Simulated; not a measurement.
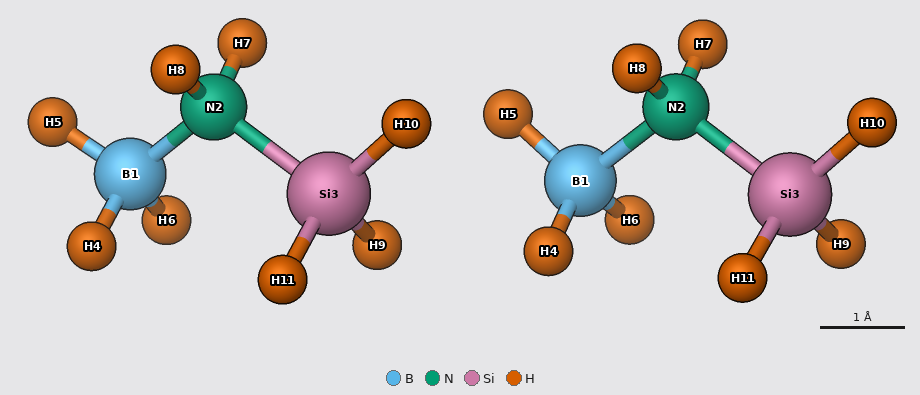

Two geometries of BSiNH₈, drawn at one scale. One is the start of a relaxation, the other its converged end. A ball-and-stick model, seen at a tilt.

The calculation used RKS B3LYP/def2-SVP. Set-up: no spin polarisation; force threshold 0.015 eV/Å; at most 40 steps.

> Which of the two is the end point?

The right one is the relaxed one. The run was meant to prepare an end point of a later path (torsion) calculation, from a guessed geometry; whether the relaxed structure still is that end point isn't judged here. The atom that moves furthest after the best rigid fit is B1 (0.15 Å). Largest moves by element: B 0.15 Å, H 0.12 Å, Si 0.03 Å, N 0.03 Å. Among the contacts that change: B1–N2 1.496 → 1.672 Å, B1–H5 1.171 → 1.222 Å, N2–H7 1.072 → 1.024 Å, Si3–H10 1.452 → 1.492 Å. Bond angles that change, for instance: H4–B1–H5 103.9° → 113.3°, N2–B1–H6 114.5° → 105.3°, H4–B1–H6 104.9° → 113.1°. Over 4 accepted moves (5 points after the start) the energy falls by 11.0 kcal/mol. The largest force component goes from 2.8 to 0.011 eV/Å. The line search rejected the trial step at point 2 of the run, counted from 0.

The B3LYP/def2-SVP relaxation behind this (11 atoms in its input) took 22 s of wall time on one thread of Arm Neoverse V1. Command: `dft run input.yaml --threads 1 --pin off --max-ram 2048MiB --backend cpu --events-out ev --progress --plain --runs-dir out`. The host was shared with other jobs. The program was a development build.
